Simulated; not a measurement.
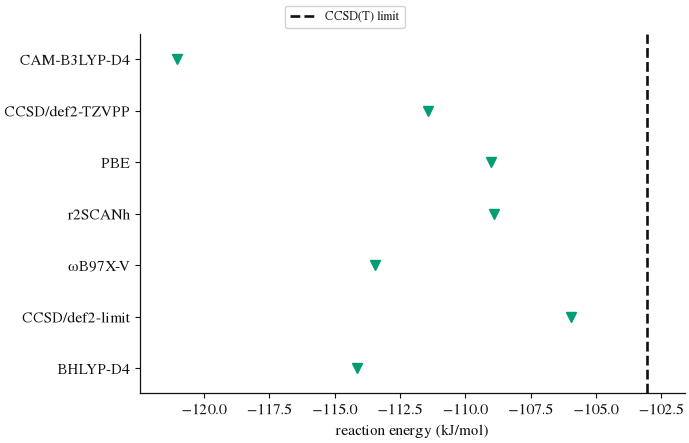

Electronic reaction energy of CH₉BSiSn ([SiH3]B[CH2][SnH3]) + CH₄O (CO) → CH₇BOSi (COB[SiH3]) + CH₆Sn ([CH3][SnH3]) (SMILES in brackets) at several levels (functionals in def2-TZVPP unless a basis is named), isolated molecules at PBE0-D4 triple-zeta geometries, minima by their frequencies, no zero-point or thermal terms. The line is frozen-core CCSD(T) at the basis limit (MP2 extrapolated from triple and quadruple zeta, plus CCSD(T) less MP2 in a smaller set). No dispersion term is added to PBE and r2SCANh. The distance of CCSD/def2-TZVPP to the limit includes basis error. Core potentials past Kr. The limit lies 5.5 kJ/mol from CCSD(T)/def2-TZVPP, so the line itself is uncertain by a part of that.

What range do the values span, the line included?

From −121.0 kJ/mol (CAM-B3LYP-D4) to −103.0 kJ/mol (CCSD(T) limit).

Give the values.

```
          level  kJ/mol  less CCSD(T) limit
   CAM-B3LYP-D4  −121.0               −18.0
CCSD/def2-TZVPP  −111.4                −8.4
            PBE  −109.0                −6.0
        r2SCANh  −108.9                −5.9
        ωB97X-V  −113.4               −10.4
CCSD/def2-limit  −105.9                −2.9
       BHLYP-D4  −114.1               −11.1
  CCSD(T) limit  −103.0                 0.0
```

Caveats: outer-core shells are correlated without core-valence functions, which makes the correlated values less sure; spin-orbit coupling is left out, and with Sn it can shift these values; one conformer of each flexible molecule.
